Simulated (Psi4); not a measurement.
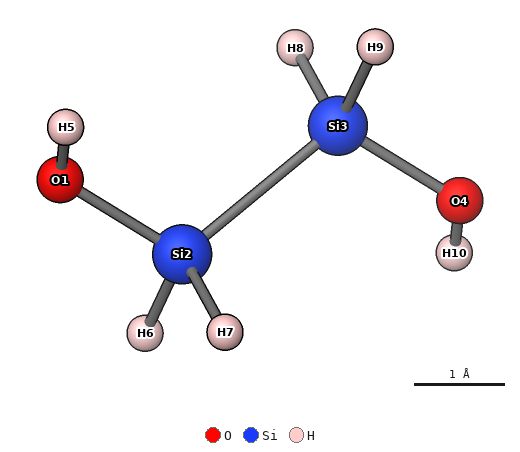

Fig. 1: The input geometry (ball-and-stick view, seen at a tilt; atoms are numbered from 1 in the order of the input).

# Property calculation, with input and output: Si2H6O2

System: Si2H6O2.
Method: SCAN/cc-pCVDZ, RKS (Psi4 1.11).

The geometry comes from this level: PBE0-D4/def2-TZVP.

### The input (job.py)
```python
import psi4

psi4.set_memory(1600000000)
psi4.set_num_threads(1)
psi4.set_output_file('run.log', False)

mol = psi4.geometry("""
0 1
O     -1.93375674     3.56723601     1.94452818
Si     0.21599570     1.29635212     1.81357016
Si    -0.28081330    -1.27291952    -1.79089345
O      1.86553763    -3.54701594    -1.91788304
H     -1.91485948     4.81029785     0.62890085
H     -0.14947734    -0.21335008     4.15569672
H      2.83137665     2.35592156     1.86383688
H     -2.89789501    -2.32814259    -1.84342783
H      0.08976199     0.23489296    -4.13339795
H      1.84380578    -4.78875497    -0.60093291
units au
symmetry c1
""")

psi4.set_options({
    'basis': 'cc-pCVDZ',
    'reference': 'rks',
    'puream': True,
    'scf_type': 'pk',
    'dft_radial_points': 99,
    'dft_spherical_points': 590,
})

E, wfn = psi4.energy("scan", molecule=mol, return_wfn=True)
psi4.oeprop(wfn, "DIPOLE", "QUADRUPOLE", "MULLIKEN_CHARGES", "LOWDIN_CHARGES")
print(f'scan energy: {E:.10f} Eh')
```

Machine: 1 thread of AMD EPYC (Zen 5), 16 GiB of memory available, shared host.

Run as:
```bash
python job.py
```

### Output
```
h
    h
    h

    -----------------------------------------------------------------------

    Memory:     1.5 GiB
    Threads:    1
                ecpint, einsums, f̶o̶r̶t̶e̶, gauxc, gcp, g̶d̶m̶a̶, geometric, g̶p̶u̶_̶d̶f̶c̶c̶,
                i̶n̶t̶e̶g̶r̶a̶t̶o̶r̶x̶x̶, i̶p̶i̶, libefp, m̶d̶i̶, m̶p̶2̶d̶, m̶r̶c̶c̶, ooo,
                o̶p̶e̶n̶f̶e̶r̶m̶i̶o̶n̶p̶s̶i̶4̶, pcmsolver, p̶s̶i̶4̶f̶o̶c̶k̶c̶i̶, p̶s̶i̶x̶a̶s̶,
                p̶y̶e̶i̶n̶s̶u̶m̶s̶, r̶e̶s̶p̶, s̶i̶m̶i̶n̶t̶, s̶n̶s̶m̶p̶2̶,
                v̶2̶r̶d̶m̶_̶c̶a̶s̶s̶c̶f̶

   => Loading Basis Set <=

    Name: CC-PCVDZ
    Role: ORBITAL
    Keyword: BASIS

         ---------------------------------------------------------
                                   SCF
                              RKS Reference
                        1 Threads,   1525 MiB Core
         ---------------------------------------------------------

  ==> Geometry <==

    Molecular point group: c1
    Full point group: C1

    Geometry (in Bohr), charge = 0, multiplicity = 1:

       Center              X                  Y                   Z               Mass
    ------------   -----------------  -----------------  -----------------  -----------------
         O           -1.900738691489     3.556060325330     1.932486126882    15.994914619570
         SI           0.249013748511     1.285176435330     1.801528106882    27.976926534650
         SI          -0.247795251489    -1.284095204670    -1.802935503118    27.976926534650
         O            1.898555678511    -3.558191624670    -1.929925093118    15.994914619570
         H           -1.881841431489     4.799122165330     0.616858796882     1.007825032230
         H           -0.116459291489    -0.224525764670     4.143654666882     1.007825032230
         H            2.864394698511     2.344745875330     1.851794826882     1.007825032230
         H           -2.864876961489    -2.339318274670    -1.855469883118     1.007825032230
         H            0.122780038511     0.223717275330    -4.145440003118     1.007825032230
         H            1.876823828511    -4.799930654670    -0.612974963118     1.007825032230

  Running in c1 symmetry.

  Rotational constants: A =      0.39339  B =      0.06599  C =      0.05925 [cm^-1]
  Rotational constants: A =  11793.67412  B =   1978.47046  C =   1776.20187 [MHz]
  Nuclear repulsion =  221.901739876423136

  Charge       = 0
  Multiplicity = 1
  Electrons    = 50
  Nalpha       = 25
  Nbeta        = 25

  ==> Algorithm <==

  SCF Algorithm Type is PK.
  DIIS enabled.
  MOM disabled.
  Fractional occupation disabled.
  Guess Type is SAD.
  Energy threshold   = 1.00e-06
  Density threshold  = 1.00e-06
  Integral threshold = 1.00e-12

  ==> Primary Basis <==

  Basis Set: CC-PCVDZ
    Blend: CC-PCVDZ
    Number of shells: 56
    Number of basis functions: 120
    Number of Cartesian functions: 126
    Spherical Harmonics?: true
    Max angular momentum: 2

  ==> DFT Potential <==

   => LibXC <=

    Version 7.1.2

   => Composite Functional: SCAN <=

    Deriv               =              1
    GGA                 =           TRUE
    Meta                =           TRUE

    Exchange Hybrid     =          FALSE
    MP2 Hybrid          =          FALSE

   => Exchange Functionals <=

    1.0000   XC_MGGA_X_SCAN

   => Correlation Functionals <=

    1.0000   XC_MGGA_C_SCAN

   => LibXC Density Thresholds  <==

    XC_MGGA_C_SCAN:  1.00E-15
    XC_MGGA_X_SCAN:  1.00E-15

   => Molecular Quadrature <=

    Radial Scheme          =       TREUTLER
    Pruning Scheme         =           NONE
    Nuclear Scheme         =       TREUTLER

    Blocking Scheme        =         OCTREE
    BS radius alpha        =              1
    Pruning alpha          =              1
    Radial Points          =             99
    Spherical Points       =            590
    Total Points           =         553573
    Total Blocks           =           3933
    Max Points             =            256
    Max Functions          =            112
    Weights Tolerance      =       1.00E-15

  ==> Integral Setup <==

  Using in-core PK algorithm.
   Calculation information:
      Number of atoms:                  10
      Number of AO shells:              56
      Number of primitives:            184
      Number of atomic orbitals:       126
      Number of basis functions:       120

      Integral cutoff                 1.00e-12
      Number of threads:                 1

  Performing in-core PK
  Using 52714860 doubles for integral storage.
  We computed 1026665 shell quartets total.
  Whereas there are 1274406 unique shell quartets.

  ==> DiskJK: Disk-Based J/K Matrices <==

    J tasked:                  Yes
    K tasked:                   No
    wK tasked:                  No
    Memory [MiB]:             1029
    Schwarz Cutoff:          1E-12

  Cached 3.6% of DFT collocation blocks in 0.102 [GiB].

  Minimum eigenvalue in the overlap matrix is 7.2793882880E-03.
  Reciprocal condition number of the overlap matrix is 1.7397908511E-03.
    Using symmetric orthogonalization.

  ==> Pre-Iterations <==

  SCF Guess: Superposition of Atomic Densities via on-the-fly atomic UHF (no occupation information).

   -------------------------
    Irrep   Nso     Nmo
   -------------------------
     A        120     120
   -------------------------
    Total     120     120
   -------------------------

  ==> Iterations <==

                        Total Energy        Delta E     RMS |[F,P]|

   @RKS iter SAD:  -732.47942829136241   -7.32479e+02   0.00000e+00
   @RKS iter   1:  -732.75071085877141   -2.71283e-01   8.17318e-03 DIIS/ADIIS
   @RKS iter   2:  -731.91195800305502    8.38753e-01   1.42210e-02 DIIS/ADIIS
   @RKS iter   3:  -733.06742205082674   -1.15546e+00   1.53192e-03 DIIS/ADIIS
   @RKS iter   4:  -733.08191570475583   -1.44937e-02   3.73778e-04 DIIS/ADIIS
   @RKS iter   5:  -733.08291930930307   -1.00360e-03   8.93517e-05 DIIS
   @RKS iter   6:  -733.08299204392324   -7.27346e-05   1.74184e-05 DIIS
   @RKS iter   7:  -733.08299413124473   -2.08732e-06   2.52984e-06 DIIS
   @RKS iter   8:  -733.08299416530224   -3.40575e-08   6.89005e-07 DIIS
  Energy and wave function converged.

  ==> Post-Iterations <==

   Electrons on quadrature grid:
      Ntotal   =   50.0000003493 ; deviation = 3.493e-07

    Orbital Energies [Eh]
    ---------------------

    Doubly Occupied:

       1A    -65.850943     2A    -65.850936     3A    -18.958130
       4A    -18.958070     5A     -5.214980     6A     -5.214955
       7A     -3.558855     8A     -3.558822     9A     -3.556235
      10A     -3.556221    11A     -3.555976    12A     -3.555538
      13A     -0.974310    14A     -0.973896    15A     -0.545374
      16A     -0.520583    17A     -0.446703    18A     -0.413648
      19A     -0.357018    20A     -0.341104    21A     -0.335435
      22A     -0.322679    23A     -0.287784    24A     -0.285171
      25A     -0.231074

    Virtual:

      26A     -0.042100    27A      0.014670    28A      0.046162
      29A      0.049929    30A      0.067621    31A      0.090343
      32A      0.101623    33A      0.119706    34A      0.121234
      35A      0.228882    36A      0.260892    37A      0.281701
      38A      0.302588    39A      0.304157    40A      0.328779
      41A      0.333939    42A      0.382935    43A      0.399862
      44A      0.439032    45A      0.449813    46A      0.469441
      47A      0.478519    48A      0.519944    49A      0.539380
      50A      0.560927    51A      0.618262    52A      0.654058
      53A      0.656498    54A      0.777740    55A      0.802255
      56A      0.815066    57A      0.873486    58A      0.906974
      59A      1.017809    60A      1.024262    61A      1.048320
      62A      1.056711    63A      1.145964    64A      1.155801
      65A      1.293850    66A      1.324445    67A      1.347279
      68A      1.380430    69A      1.388442    70A      1.415913
      71A      1.477651    72A      1.510081    73A      1.549956
      74A      1.592744    75A      1.630745    76A      1.635976
      77A      1.795674    78A      1.798368    79A      1.903559
      80A      1.959671    81A      1.965104    82A      2.060339
      83A      2.175260    84A      2.185938    85A      2.679667
      86A      2.724666    87A      2.833661    88A      2.852341
      89A      2.941223    90A      2.946320    91A      3.050484
      92A      3.081681    93A      3.693502    94A      3.703260
      95A      6.275273    96A      6.518496    97A      6.529406
      98A      6.597407    99A      6.677655   100A      6.732601
     101A      9.701710   102A      9.705182   103A      9.713002
     104A      9.717505   105A      9.718363   106A      9.733238
     107A      9.734671   108A      9.738919   109A      9.739341
     110A      9.751148   111A     10.758980   112A     10.804919
     113A     33.221964   114A     33.231421   115A     37.787689
     116A     37.792608   117A     37.836799   118A     37.840492
     119A     38.365858   120A     38.373266

    Final Occupation by Irrep:
              A
    DOCC [    25 ]
    NA   [    25 ]
    NB   [    25 ]

  @RKS Final Energy:  -733.08299416530224

   => Energetics <=

    Nuclear Repulsion Energy =            221.9017398764231359
    One-Electron Energy =               -1455.8787531180669248
    Two-Electron Energy =                 562.2894253998133536
    DFT Exchange-Correlation Energy =     -61.3954063234717964
    Empirical Dispersion Energy =           0.0000000000000000
    VV10 Nonlocal Energy =                  0.0000000000000000
    Total Energy =                       -733.0829941653022388

Computation Completed

Properties will be evaluated at   0.000000,   0.000000,   0.000000 [a0]

Properties computed using the SCF density matrix

 Multipole Moments:

 ------------------------------------------------------------------------------------
     Multipole            Electronic (a.u.)      Nuclear  (a.u.)        Total (a.u.)
 ------------------------------------------------------------------------------------

 L = 1.  Multiply by 2.5417464519 to convert [e a0] to [Debye]
 Dipole X            :         -0.0012140            0.0004157           -0.0007983
 Dipole Y            :         -0.0012463            0.0018975            0.0006512
 Dipole Z            :          0.0007681           -0.0007918           -0.0000238
 Magnitude           :                                                    0.0010305

 ------------------------------------------------------------------------------------

	total time  =         29 seconds =       0.48 minutes

Properties will be evaluated at   0.000000,   0.000000,   0.000000 [a0]
OEProp: No title given, name of density matrix used for the following properties is 'SCF density'

 Multipole Moments:

 ------------------------------------------------------------------------------------
     Multipole            Electronic (a.u.)      Nuclear  (a.u.)        Total (a.u.)
 ------------------------------------------------------------------------------------

 L = 1.  Multiply by 2.5417464519 to convert [e a0] to [Debye]
 Dipole X            :         -0.0012140            0.0004157           -0.0007983
 Dipole Y            :         -0.0012463            0.0018975            0.0006512
 Dipole Z            :          0.0007681           -0.0007918           -0.0000238
 Magnitude           :                                                    0.0010305

 L = 2.  Multiply by 1.3450342976 to convert [e a0^2] to [Debye ang]
 Quadrupole XX       :       -114.9404470           82.9710241          -31.9694229
 Quadrupole XY       :        103.1743298         -103.7495191           -0.5751893
 Quadrupole XZ       :         41.1501575          -38.8455301            2.3046275
 Quadrupole YY       :       -330.5189897          305.8000592          -24.7189305
 Quadrupole YZ       :       -191.7825948          187.4659338           -4.3166610
 Quadrupole ZZ       :       -225.7158700          192.6007397          -33.1151302
 Traceless XX        :        108.7846552         -110.8195836           -2.0349284
 Traceless YY        :       -106.7938875          112.0094515            5.2155641
 Traceless ZZ        :         -1.9907677           -1.1898680           -3.1806357

 ------------------------------------------------------------------------------------
  Mulliken Charges: (a.u.)
   Center  Symbol    Alpha    Beta     Spin     Total
       1     O     4.18268  4.18268  0.00000 -0.36536
       2    SI     6.82436  6.82436  0.00000  0.35127
       3    SI     6.82437  6.82437  0.00000  0.35125
       4     O     4.18271  4.18271  0.00000 -0.36541
       5     H     0.41120  0.41120  0.00000  0.17761
       6     H     0.53781  0.53781  0.00000 -0.07562
       7     H     0.54396  0.54396  0.00000 -0.08792
       8     H     0.54397  0.54397  0.00000 -0.08794
       9     H     0.53777  0.53777  0.00000 -0.07553
      10     H     0.41117  0.41117  0.00000  0.17765

   Total alpha = 25.00000, Total beta = 25.00000, Total charge =  0.00000

  Lowdin Charges: (a.u.)
   Center  Symbol    Alpha    Beta     Spin     Total
       1     O     4.05768  4.05768  0.00000 -0.11537
       2    SI     6.89289  6.89289  0.00000  0.21421
       3    SI     6.89289  6.89289  0.00000  0.21421
       4     O     4.05770  4.05770  0.00000 -0.11540
       5     H     0.47012  0.47012  0.00000  0.05977
       6     H     0.53702  0.53702  0.00000 -0.07403
       7     H     0.54230  0.54230  0.00000 -0.08460
       8     H     0.54230  0.54230  0.00000 -0.08460
       9     H     0.53700  0.53700  0.00000 -0.07400
      10     H     0.47009  0.47009  0.00000  0.05982

  Total alpha = 25.00000, Total beta = 25.00000, Total charge =  0.00000
```

### Standard output
```
scan energy: -733.0829941653 Eh
```

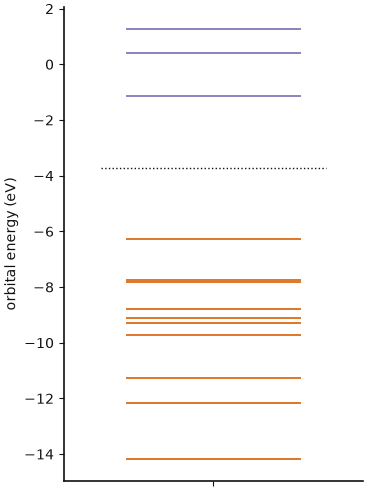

Fig. 2: Orbital energies near the frontier; the dotted line parts filled from empty levels, and levels within 0.02 eV of each other stand side by side. Highest filled −6.29 eV, lowest empty −1.15 eV, 5.14 eV apart.

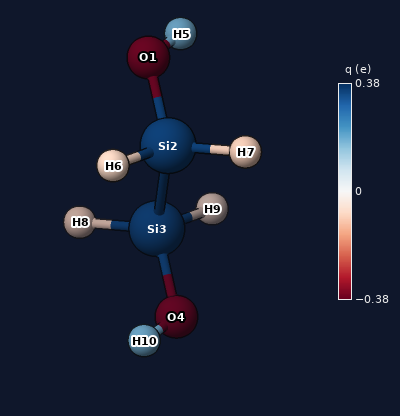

Fig. 3: Mulliken charges, as the colour of each atom (ball-and-stick view, seen at an oblique angle; atoms are numbered from 1 in the order of the input; Mulliken charges depend strongly on the basis). By element: O −0.37, Si +0.35 and H −0.09 to +0.18 e.

### Results in brief

- outcome: converged
- total energy: −733.082994 hartree
- basis functions: 120
- HOMO: −6.29 eV
- LUMO: −1.15 eV
- dipole moment: 0.00 D
- wall time: 29 s
- peak memory: 0.83 GiB
